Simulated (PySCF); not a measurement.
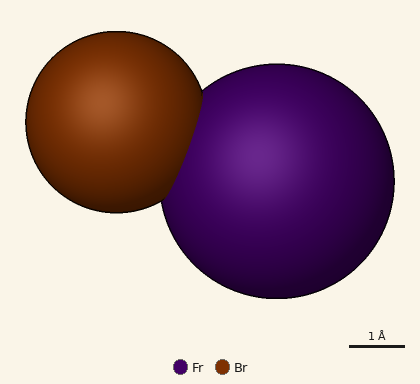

A diatomic species, drawn at its CCSD(T)/cc-pVTZ-DK/X2C bond length. The species is neutral and a spin singlet. Program: PySCF 2.14.0; spin-free X2C-1e, Gaussian nucleus.

Give the equilibrium distance, the harmonic wavenumber and the dissociation energy to ground-configuration atoms with CCSD(T)/cc-pVTZ-DK/X2C; HF/cc-pVTZ-DK/X2C; PBE/cc-pVTZ-DK/X2C; PBEsol/cc-pVTZ-DK/X2C; SCS-MP2/cc-pVTZ-DK/X2C; TPSS/cc-pVTZ-DK/X2C.

The species is FrBr.

| level | r_e (Å) | ω_e (cm⁻¹) | D_e (eV) |
| --- | --- | --- | --- |
| CCSD(T)/cc-pVTZ-DK/X2C | 3.155 | 135 | 3.82 |
| HF/cc-pVTZ-DK/X2C | 3.254 | 125 | 2.98 |
| PBE/cc-pVTZ-DK/X2C | 3.136 | 134 | 3.88 |
| PBEsol/cc-pVTZ-DK/X2C | 3.096 | 139 | 4.05 |
| SCS-MP2/cc-pVTZ-DK/X2C | 3.161 | 134 | 3.87 |
| TPSS/cc-pVTZ-DK/X2C | 3.142 | 134 | 4.05 |
